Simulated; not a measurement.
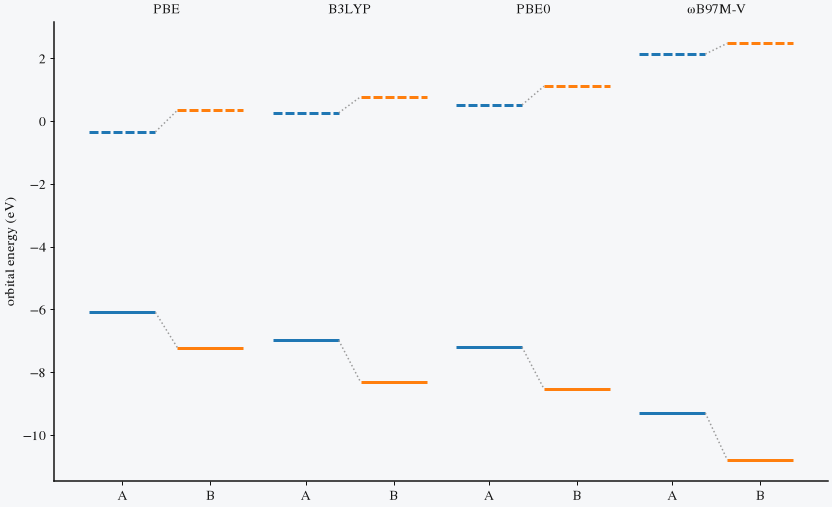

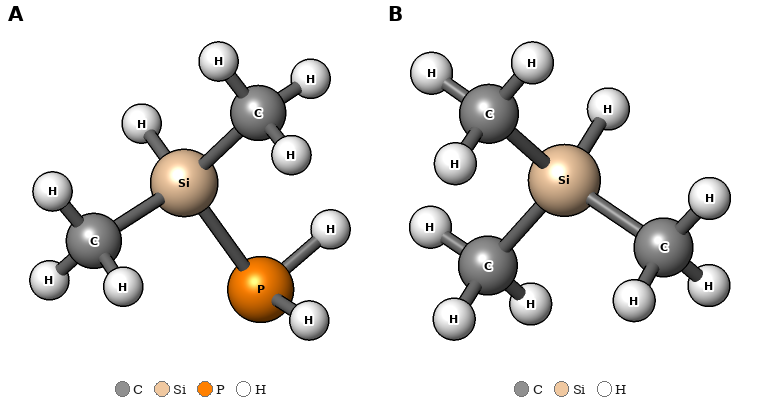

One change: A, C₂H₉PSi (SMILES C[SiH](C)P), becomes B, C₃H₁₀Si (SMILES C[SiH](C)C). PH₂ on Si is replaced by CH₃. HOMO (solid) and LUMO (dashed) computed in def2-TZVPP at PBE0-D4/def2-TZVP geometries, both minima by their frequencies, gas phase. Empty levels above zero depend strongly on the basis.

Q: What does the change do to HOMO and LUMO?

A: PBE: the HOMO falls by 1.12 eV, the LUMO rises by 0.69 eV, and the separation goes from 5.75 to 7.56 eV. B3LYP: the HOMO falls by 1.34 eV, the LUMO rises by 0.51 eV, and the separation goes from 7.25 to 9.10 eV. PBE0: the HOMO falls by 1.33 eV, the LUMO rises by 0.60 eV, and the separation goes from 7.71 to 9.64 eV. ωB97M-V: the HOMO falls by 1.49 eV, the LUMO rises by 0.34 eV, and the separation goes from 11.43 to 13.27 eV.

Q: Do the functionals agree on the effect?

A: They agree on the direction for both levels; the HOMO shift lies between −1.49 and −1.12 eV and the LUMO shift between 0.34 and 0.69 eV, while the separations themselves differ by up to 5.7 eV between functionals.
